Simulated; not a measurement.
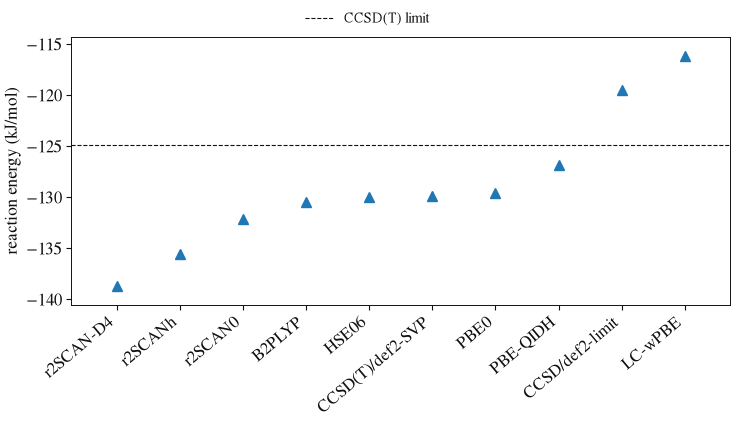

Electronic reaction energy of CH₃FGe ([CH3][Ge][F]) [singlet] + CH₄S (CS) → CH₃FGeS (C[S][Ge][F]) [singlet] + CH₄ (C) (SMILES in brackets) at several levels (functionals in def2-TZVPP unless a basis is named), isolated molecules at PBE0-D4 triple-zeta geometries, minima by their frequencies, no zero-point or thermal terms. The line is frozen-core CCSD(T) at the basis limit (MP2 extrapolated from triple and quadruple zeta, plus CCSD(T) less MP2 in a smaller set). B2PLYP and PBE-QIDH hold a correlation term that converges slowly with the basis, so part of the distance to the limit is basis error. No dispersion term is added to r2SCANh, r2SCAN0, B2PLYP, HSE06, PBE0, PBE-QIDH and LC-wPBE. The distance of CCSD(T)/def2-SVP to the limit includes basis error.

Which level comes closest to the line (CCSD(T) limit), and which misses most?

Answer. Closest PBE-QIDH (−126.8 kJ/mol), against −124.9 kJ/mol; farthest r2SCAN-D4 (−138.7 kJ/mol).

What do zero-point energy and temperature add?

Answer. Zero-point change 7.8 kJ/mol; at 298.15 K and 1 bar the CCSD(T) limit plus thermal terms gives an enthalpy of reaction of −115.8 and a free energy of −106.0 kJ/mol (harmonic PBE0-D4 modes, ideal gas).

Note: no scalar relativity up to krypton; outer-core shells are correlated without core-valence functions, which makes the correlated values less sure; one conformer of each flexible molecule.
